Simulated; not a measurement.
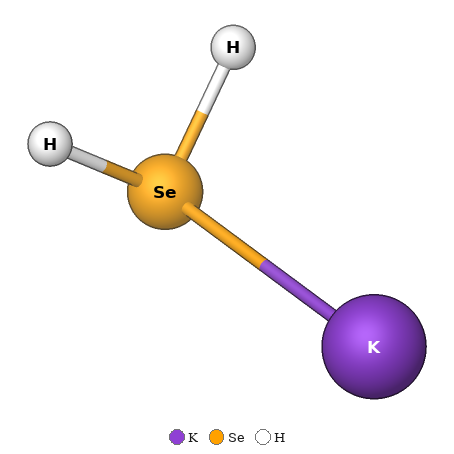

The species has charge +1 and is a spin singlet. Geometry: a pair of rigid molecules at a changed separation. Level of theory: RKS PBE0-D4/def2-TZVPPD.

### Give the HOMO–LUMO gap at this level.

6.72 eV.

### Estimate the HOMO energy (Kohn–Sham orbital).

−11.72 eV.

Time and hardware: the PBE0-D4/def2-TZVPPD run behind this (4 atoms in its input) took 1.9 s (wall time) on 2 threads of Arm Neoverse V1. The host was shared, so the time is rough. The program was a development build.
